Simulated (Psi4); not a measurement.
# Run report: SiHSBr, geometry relaxation (part 1 of 2)

The run: geometry relaxation of SiHSBr. Method and program: wB97X-D/STO-3G, RKS (Psi4 1.11).

The run did not end well. The geometry comes from this level: PBE0-D4/def2-TZVP (4 decimals).

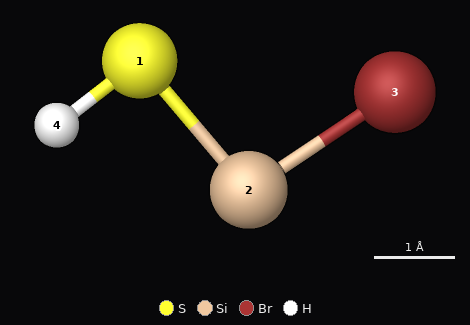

The structure as given in the input (ball-and-stick view, seen at a tilt; atoms are numbered from 1 in the order of the input).

Input (run.py):
```python
import numpy as np
from ase.calculators.psi4 import Psi4
from ase.io import read
from ase.optimize import BFGS

a = read('brhssi.sdf')
calc = Psi4(atoms=a, method='wb97x-d', basis='STO-3G', memory='1600MB', num_threads=1, charge=0, multiplicity=1, label='brhssi')
a.calc = calc

opt = BFGS(a)
done = opt.run(fmax=0.05, steps=40)
print('converged:', done)
for s, p in zip(a.symbols, a.positions):
    print(f'{s:2s} {p[0]:12.6f} {p[1]:12.6f} {p[2]:12.6f}')
```

File brhssi.sdf:
```

     RDKit          3D

  4  3  0  0  0  0  0  0  0  0999 V2000
   -0.1001    0.9589   -0.5847 S   0  0  0  0  0  0  0  0  0  0  0  0
   -0.2988   -0.9089    0.4238 Si  0  0  0  0  0  3  0  0  0  0  0  0
    1.8565   -1.1054    1.0673 Br  0  0  0  0  0  0  0  0  0  0  0  0
   -1.4021    0.9951   -0.9267 H   0  0  0  0  0  0  0  0  0  0  0  0
  2  1  2  0
  3  2  1  0
  4  1  1  0
M  CHG  2   1   1   2  -1
M  END
$$$$
```

Run on 1 thread of Intel Xeon (Granite Rapids), 12 GiB of memory available, shared host.

Launched with:
```bash
python run.py
```

Log:
```
gradient() will perform analytic gradient computation.

   => Loading Basis Set <=

    Name: STO-3G
    Role: ORBITAL
    Keyword: BASIS

   => WB97X-D: Empirical Dispersion <=

    Chai and Head-Gordon Dispersion Correction

        s6 =       1.000000

         ---------------------------------------------------------
                                   SCF
                              RKS Reference
                        1 Threads,   1525 MiB Core
         ---------------------------------------------------------

  ==> Geometry <==

    Molecular point group: c1
    Full point group: C1

    Geometry (in Angstrom), charge = 0, multiplicity = 1:

       Center              X                  Y                   Z               Mass
    ------------   -----------------  -----------------  -----------------  -----------------
         S           -1.912779190120    -0.882215240853     0.026877906112    31.972071174400
         SI           0.087417057825    -1.151648883826     0.673522173334    27.976926534650
         BR           0.775095324422     0.791578454440    -0.256631676894    78.918337600000
         H           -2.440287354926    -2.028339196620     0.546248216034     1.007825032230

  Running in c1 symmetry.

  Rotational constants: A =      0.35704  B =      0.06555  C =      0.05538 [cm^-1]
  Rotational constants: A =  10703.73812  B =   1965.01989  C =   1660.23050 [MHz]
  Nuclear repulsion =  277.032567553209503

  Charge       = 0
  Multiplicity = 1
  Electrons    = 66
  Nalpha       = 33
  Nbeta        = 33

  ==> Algorithm <==

  SCF Algorithm Type is DF.
  DIIS enabled.
  MOM disabled.
  Fractional occupation disabled.
  Guess Type is SAD.
  Energy threshold   = 1.00e-08
  Density threshold  = 1.00e-08
  Integral threshold = 1.00e-12

  ==> Primary Basis <==

  Basis Set: STO-3G
    Blend: STO-3G
    Number of shells: 19
    Number of basis functions: 37
    Number of Cartesian functions: 38
    Spherical Harmonics?: true
    Max angular momentum: 2

  ==> DFT Potential <==

   => LibXC <=

    Version 7.1.2

   => Composite Functional: WB97X-D <=

    wB97X-D Hyb-GGA Exchange-Correlation Functional

    Deriv               =              1
    GGA                 =           TRUE
    Meta                =          FALSE

    Exchange Hybrid     =           TRUE
    MP2 Hybrid          =          FALSE

   => Exchange-Correlation Functionals <=

    1.0000   wB97X-D range-separated functional

   => Exact (HF) Exchange <=

    0.7780            HF,LR [omega = 0.2000]
    0.2220               HF

   => LibXC Density Thresholds  <==

    XC_HYB_GGA_XC_WB97X_D:  1.00E-14

   => Molecular Quadrature <=

    Radial Scheme          =       TREUTLER
    Pruning Scheme         =           NONE
    Nuclear Scheme         =       TREUTLER

    Blocking Scheme        =         OCTREE
    BS radius alpha        =              1
    Pruning alpha          =              1
    Radial Points          =             75
    Spherical Points       =            302
    Total Points           =          81197
    Total Blocks           =            668
    Max Points             =            256
    Max Functions          =             35
    Weights Tolerance      =       1.00E-15

   => Loading Basis Set <=

    Name: (STO-3G AUX)
    Role: JKFIT
    Keyword: DF_BASIS_SCF

  ==> Integral Setup <==

  DFHelper Memory: AOs need 0.017 GiB; user supplied 1.070 GiB.
  SCF_SUBTYPE=INCORE selected. In-core MEM_DF algorithm will be used.
  Using in-core AOs.

  ==> MemDFJK: Density-Fitted J/K Matrices <==

    J tasked:                   Yes
    K tasked:                   Yes
    wK tasked:                  Yes
    Omega:                2.000E-01
    Memory [MiB]:              1095
    Algorithm:                 Core
    Schwarz Cutoff:           1E-12
    Mask sparsity (%):      14.9014
    Fitting Condition:        1E-10

   => Auxiliary Basis Set <=

  Basis Set: (STO-3G AUX)
    Blend: DEF2-UNIVERSAL-JKFIT
    Number of shells: 142
    Number of basis functions: 540
    Number of Cartesian functions: 701
    Spherical Harmonics?: true
    Max angular momentum: 5

  Cached 100.0% of DFT collocation blocks in 0.048 [GiB].

  Minimum eigenvalue in the overlap matrix is 3.4379363650E-01.
  Reciprocal condition number of the overlap matrix is 1.8851777048E-01.
    Using symmetric orthogonalization.

  ==> Pre-Iterations <==

  SCF Guess: Superposition of Atomic Densities via on-the-fly atomic UHF (no occupation information).

   -------------------------
    Irrep   Nso     Nmo
   -------------------------
     A         37      37
   -------------------------
    Total      37      37
   -------------------------

  ==> Iterations <==

                           Total Energy        Delta E     RMS |[F,P]|

   @DF-RKS iter SAD: -3224.49877779823237   -3.22450e+03   0.00000e+00
   @DF-RKS iter   1: -3226.51997669070442   -2.02120e+00   7.28164e-03 ADIIS/DIIS
   @DF-RKS iter   2: -3226.57465813397857   -5.46814e-02   5.55593e-03 ADIIS/DIIS
   @DF-RKS iter   3: -3226.61174315202652   -3.70850e-02   6.66766e-04 ADIIS/DIIS
   @DF-RKS iter   4: -3226.61234078234384   -5.97630e-04   8.26899e-05 DIIS
   @DF-RKS iter   5: -3226.61235164073150   -1.08584e-05   1.09886e-05 DIIS
   @DF-RKS iter   6: -3226.61235203465367   -3.93922e-07   3.20383e-06 DIIS
   @DF-RKS iter   7: -3226.61235207888240   -4.42287e-08   8.63679e-07 DIIS
   @DF-RKS iter   8: -3226.61235208223661   -3.35422e-09   1.45646e-07 DIIS
   @DF-RKS iter   9: -3226.61235208233711   -1.00499e-10   1.33009e-08 DIIS
   @DF-RKS iter  10: -3226.61235208233984   -2.72848e-12   2.32453e-09 DIIS
  Energy and wave function converged.

  ==> Post-Iterations <==

   Electrons on quadrature grid:
      Ntotal   =   65.9999768744 ; deviation = -2.313e-05

    Orbital Energies [Eh]
    ---------------------

    Doubly Occupied:

       1A   -477.503218     2A    -87.865137     3A    -65.484077
       4A    -60.506614     5A    -55.656848     6A    -55.654035
       7A    -55.653395     8A     -8.018081     9A     -7.721639
      10A     -5.976791    11A     -5.964593    12A     -5.962047
      13A     -5.658471    14A     -5.650652    15A     -5.642740
      16A     -5.189310    17A     -3.477044    18A     -3.476162
      19A     -3.470695    20A     -1.675106    21A     -1.672196
      22A     -1.670382    23A     -1.662175    24A     -1.662067
      25A     -0.778059    26A     -0.712566    27A     -0.496990
      28A     -0.391081    29A     -0.317883    30A     -0.280429
      31A     -0.259417    32A     -0.234621    33A     -0.209213

    Virtual:

      34A      0.110097    35A      0.251325    36A      0.316145
      37A      0.344987

    Final Occupation by Irrep:
              A
    DOCC [    33 ]
    NA   [    33 ]
    NB   [    33 ]

  @DF-RKS Final Energy: -3226.61235208233984

   => Energetics <=

    Nuclear Repulsion Energy =            277.0325675532095033
    One-Electron Energy =               -5063.2123836961091001
    Two-Electron Energy =                1662.7708928234521863
    DFT Exchange-Correlation Energy =    -103.2029699572034076
    Empirical Dispersion Energy =          -0.0004588056888222
    VV10 Nonlocal Energy =                  0.0000000000000000
    Total Energy =                      -3226.6123520823393847

Computation Completed

Properties will be evaluated at   0.000000,   0.000000,   0.000000 [a0]

Properties computed using the SCF density matrix

 Multipole Moments:

 ------------------------------------------------------------------------------------
     Multipole            Electronic (a.u.)      Nuclear  (a.u.)        Total (a.u.)
 ------------------------------------------------------------------------------------

 L = 1.  Multiply by 2.5417464519 to convert [e a0] to [Debye]
 Dipole X            :          8.5355961           -8.8676896           -0.3320935
 Dipole Y            :          7.6698251           -8.6202154           -0.9503903
 Dipole Z            :         -2.2339460            2.6900184            0.4560724
 Magnitude           :                                                    1.1052284

 ------------------------------------------------------------------------------------

	total time  =          1 seconds =       0.02 minutes

         ------------------------------------------------------------
                                   SCF GRAD
         ------------------------------------------------------------

  ==> Geometry <==

    Molecular point group: c1
    Full point group: C1

    Geometry (in Angstrom), charge = 0, multiplicity = 1:

       Center              X                  Y                   Z               Mass
    ------------   -----------------  -----------------  -----------------  -----------------
         S           -1.912779190120    -0.882215240853     0.026877906112    31.972071174400
         SI           0.087417057825    -1.151648883826     0.673522173334    27.976926534650
         BR           0.775095324422     0.791578454440    -0.256631676894    78.918337600000
         H           -2.440287354926    -2.028339196620     0.546248216034     1.007825032230

  Nuclear repulsion =  277.032567553209503

  ==> Basis Set <==

  Basis Set: STO-3G
    Blend: STO-3G
    Number of shells: 19
    Number of basis functions: 37
    Number of Cartesian functions: 38
    Spherical Harmonics?: true
    Max angular momentum: 2

  ==> DFJKGrad: Density-Fitted SCF Gradients <==

    Gradient:                    1
    J tasked:                  Yes
    K tasked:                  Yes
    wK tasked:                 Yes
    Omega:               2.000E-01
    Integrals threads:           1
    Memory [MiB]:             1144
    Schwarz Cutoff:          1E-12
    Fitting Condition:       1E-10

   => Auxiliary Basis Set <=

  Basis Set: (STO-3G AUX)
    Blend: DEF2-UNIVERSAL-JKFIT
    Number of shells: 142
    Number of basis functions: 540
    Number of Cartesian functions: 701
    Spherical Harmonics?: true
    Max angular momentum: 5

  ==> DFT Potential <==

   => LibXC <=

    Version 7.1.2

   => Composite Functional: WB97X-D <=

    wB97X-D Hyb-GGA Exchange-Correlation Functional

    Deriv               =              1
    GGA                 =           TRUE
    Meta                =          FALSE

    Exchange Hybrid     =           TRUE
    MP2 Hybrid          =          FALSE

   => Exchange-Correlation Functionals <=

    1.0000   wB97X-D range-separated functional

   => Exact (HF) Exchange <=

    0.7780            HF,LR [omega = 0.2000]
    0.2220               HF

   => LibXC Density Thresholds  <==

    XC_HYB_GGA_XC_WB97X_D:  1.00E-14

   => Molecular Quadrature <=

    Radial Scheme          =       TREUTLER
    Pruning Scheme         =           NONE
    Nuclear Scheme         =       TREUTLER

    Blocking Scheme        =         OCTREE
    BS radius alpha        =              1
    Pruning alpha          =              1
    Radial Points          =             75
    Spherical Points       =            302
    Total Points           =          81197
    Total Blocks           =            668
    Max Points             =            256
    Max Functions          =             35
    Weights Tolerance      =       1.00E-15

  -Total Gradient:
     Atom            X                  Y                   Z
    ------   -----------------  -----------------  -----------------
       1        0.001362655657     0.007943111641    -0.004175972439
       2        0.005568461070    -0.005816334007     0.004659980549
       3       -0.002382005355     0.003357533747    -0.002482090991
       4       -0.005302050179    -0.003288134557     0.000566583410

	total time  =          1 seconds =       0.02 minutes
```

Standard output:
```
Step     Time          Energy          fmax
BFGS:    0 20:08:46   -87800.613489        0.601991
BFGS:    1 20:08:48   -87800.620851        0.267491
BFGS:    2 20:08:50   -87800.622073        0.088736
BFGS:    3 20:08:51   -87800.622110        0.101626
BFGS:    4 20:08:53   -87800.621342        0.193358
BFGS:    5 20:08:55   -87800.619865        0.196094
BFGS:    6 20:08:56   -87800.617514        0.166818
BFGS:    7 20:08:58   -87800.616295        0.172117
BFGS:    8 20:09:00   -87800.615124        0.165249
BFGS:    9 20:09:01   -87800.613654        0.255790
BFGS:   10 20:09:03   -87800.610792        0.431134
BFGS:   11 20:09:05   -87800.605398        0.606900
BFGS:   12 20:09:06   -87800.595813        0.756196
BFGS:   13 20:09:08   -87800.588028        0.836534
BFGS:   14 20:09:09   -87800.582538        0.914656
BFGS:   15 20:09:11   -87800.580036        0.979549
BFGS:   16 20:09:13   -87800.581772        1.023485
BFGS:   17 20:09:14   -87800.589412        1.124833
BFGS:   18 20:09:16   -87800.601097        1.018626
BFGS:   19 20:09:18   -87800.603846        0.795562
BFGS:   20 20:09:20   -87800.604958        0.717022
BFGS:   21 20:09:21   -87800.584246        0.651018
BFGS:   22 20:09:23   -87800.598245        0.392604
BFGS:   23 20:09:25   -87800.596793        0.640182
BFGS:   24 20:09:26   -87800.598472        0.439734
BFGS:   25 20:09:28   -87800.594350        0.505062
BFGS:   26 20:09:30   -87800.596549        0.498796
BFGS:   27 20:09:32   -87800.589461        0.619622
BFGS:   28 20:09:34   -87800.589304        0.499964
BFGS:   29 20:09:35   -87800.580083        0.517757
BFGS:   30 20:09:37   -87800.569274        0.808357
BFGS:   31 20:09:39   -87800.568630        0.917011
BFGS:   32 20:09:40   -87800.579881        0.841325
BFGS:   33 20:09:42   -87800.594825        0.578577
BFGS:   34 20:09:44   -87800.612931        0.307910
BFGS:   35 20:09:46   -87800.603653        0.589847
BFGS:   36 20:09:47   -87800.612494        0.373557
BFGS:   37 20:09:49   -87800.604485        0.398941
BFGS:   38 20:09:50   -87800.604552        0.446940
BFGS:   39 20:09:52   -87800.590588        0.661696
BFGS:   40 20:09:54   -87800.594264        0.478399
converged: False
S     -3.541489    -1.448413    -0.071801
Si    -1.541292    -1.717847     0.574843
Br    -0.853614     0.225381    -0.355311
H     -4.068997    -2.594537     0.447569
```

Trajectory as extended XYZ (Å, eV, eV/Å), 41 frames, from step=0 to step=40:
```
4
Properties=species:S:1:pos:R:3:forces:R:3 step=0 energy=-87800.61420
S    -0.1001    0.9589   -0.5847    0.0680  -0.5131   0.3074
Si   -0.2988   -0.9089    0.4238    0.2992   0.3399  -0.1185
Br    1.8565   -1.1054    1.0673   -0.2109   0.0381  -0.0736
H    -1.4021    0.9951   -0.9267   -0.2918   0.0560  -0.1038
4
Properties=species:S:1:pos:R:3:forces:R:3 step=1 energy=-87800.62157
S    -0.0985    0.9520   -0.5804   -0.0928  -0.2274   0.1059
Si   -0.2939   -0.9037    0.4220    0.1185   0.0888  -0.0210
Br    1.8541   -1.1045    1.0662   -0.0921   0.0370  -0.0437
H    -1.4056    0.9963   -0.9282   -0.0719   0.0284  -0.0338
4
Properties=species:S:1:pos:R:3:forces:R:3 step=2 energy=-87800.62279
S    -0.0993    0.9468   -0.5776   -0.0786  -0.0334  -0.0005
Si   -0.2898   -0.9010    0.4216   -0.0213  -0.0771   0.0384
Br    1.8531   -1.1033    1.0653   -0.0024   0.0377  -0.0219
H    -1.4063    0.9973   -0.9290   -0.0408   0.0054  -0.0131
4
Properties=species:S:1:pos:R:3:forces:R:3 step=3 energy=-87800.62282
S    -0.1002    0.9455   -0.5772   -0.0664  -0.0187  -0.0058
Si   -0.2892   -0.9018    0.4222   -0.0419  -0.0846   0.0376
Br    1.8532   -1.1025    1.0649    0.0117   0.0368  -0.0179
H    -1.4068    0.9975   -0.9292   -0.0473  -0.0005  -0.0114
4
Properties=species:S:1:pos:R:3:forces:R:3 step=4 energy=-87800.62206
S    -0.1111    0.9326   -0.5725    0.0122   0.0488  -0.0246
Si   -0.2860   -0.9138    0.4297   -0.1762  -0.0795   0.0015
Br    1.8566   -1.0931    1.0603    0.1020   0.0256   0.0107
H    -1.4139    0.9996   -0.9322   -0.0863  -0.0602   0.0128
4
Properties=species:S:1:pos:R:3:forces:R:3 step=5 energy=-87800.62058
S    -0.1208    0.9221   -0.5690    0.0271   0.0522  -0.0229
Si   -0.2864   -0.9255    0.4362   -0.1912  -0.0330  -0.0285
Br    1.8608   -1.0847    1.0566    0.1030   0.0172   0.0157
H    -1.4217    1.0001   -0.9344   -0.0857  -0.1023   0.0367
```

The Psi4 run behind this (4 atoms in its input) lasted 71 s of wall time on one thread of Intel Xeon 6975P-C (Granite Rapids). The machine was shared with other jobs.
